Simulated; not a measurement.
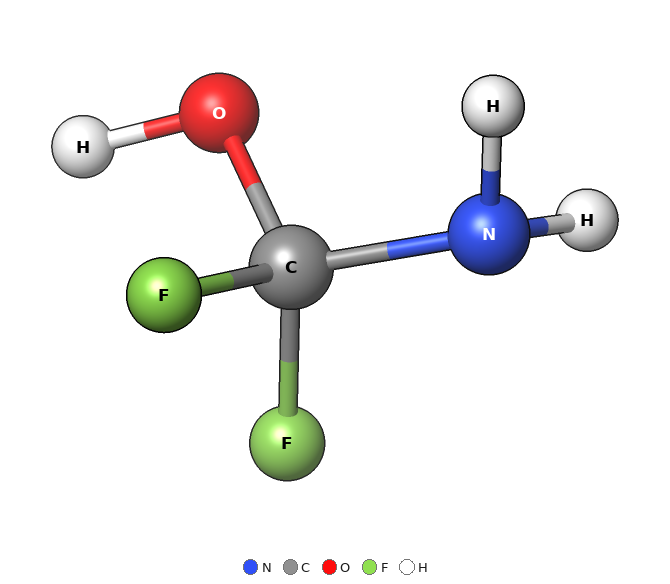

The picture shows the input geometry.

Input file:

```yaml
crystal:
  periodic: [false, false, false]
  atoms:
    - {symbol: N, position_ang: [-0.091029, 1.172421, 0.018399]}
    - {symbol: C, position_ang: [0.248013, -0.169608, -0.205530]}
    - {symbol: O, position_ang: [-0.510301, -1.051636, 0.509810]}
    - {symbol: F, position_ang: [0.125641, -0.445987, -1.528096]}
    - {symbol: F, position_ang: [1.556604, -0.356674, 0.099840]}
    - {symbol: H, position_ang: [0.033201, 1.404505, 0.994854]}
    - {symbol: H, position_ang: [-1.052000, 1.337927, -0.249744]}
    - {symbol: H, position_ang: [-0.218029, -1.948146, 0.304668]}
basis:
  gaussian: {orbitals: def2-SVP}
hamiltonian: {xc: {name: PBE}, dispersion: d3bj}
md: {timestep: 2 fs, n_steps: 30, ensemble: nvt_langevin, temperature: 500, initial_velocities: maxwell_boltzmann, friction: 0.01, seed: 705}
```

Command:

```sh
dft run in.yaml --threads 2 --pin off --events-out ev --progress --plain --max-ram 4352MiB
```

Result (its end):

```
mean field -10038.84763482 eV, -368.9208460044 hartree, gradient 2.5e-5 eV, S^2 0.000000; 1 other end points of the search recorded, 0 dependent functions left out
the calculation of the forces begins
reference -10038.84765534 eV, -368.9208467584 hartree; 21, 21 occupied and 64, 64 virtual orbitals, 943 factors
md step    30: t =    60.00 fs  T =   488.7 K  F+E_penalty+E_count = -10038.95638638 eV  E_kin = 0.505398 eV  (28 SCF iters, 3 dispersion substeps)
Total energy: -10038.95640690 eV, -368.9248433044 hartree
Atom 0 at    -0.247016     1.079628     0.067567 Å, force     2.165667    -4.021201     0.885256 eV/Å
Atom 1 at     0.239877    -0.225847    -0.258441 Å, force    -1.077851     1.075223    -1.497190 eV/Å
Atom 2 at    -0.477141    -1.194812     0.399051 Å, force     1.213867     0.390142    -0.201432 eV/Å
Atom 3 at     0.120839    -0.402202    -1.712516 Å, force     0.417040     0.019058     1.745269 eV/Å
Atom 4 at     1.614989    -0.457564    -0.037248 Å, force    -1.079589     0.535551    -0.084041 eV/Å
Atom 5 at    -1.100453     1.074682     0.557254 Å, force    -1.439204     0.275775     0.653775 eV/Å
Atom 6 at     0.037472     1.781118    -0.532471 Å, force     0.374560     2.127630    -1.667118 eV/Å
Atom 7 at     0.274629    -1.775807     0.656008 Å, force    -0.574490    -0.402179     0.165482 eV/Å
Dipole moment:    -0.121467     0.173396     0.297976 e Å
```

Self-consistency was reached.

Timing: the calculation behind this (8 atoms in its input) needed 35 s on 2 threads of Arm Neoverse V1. The host was shared, so the time is rough. The program was a development build.
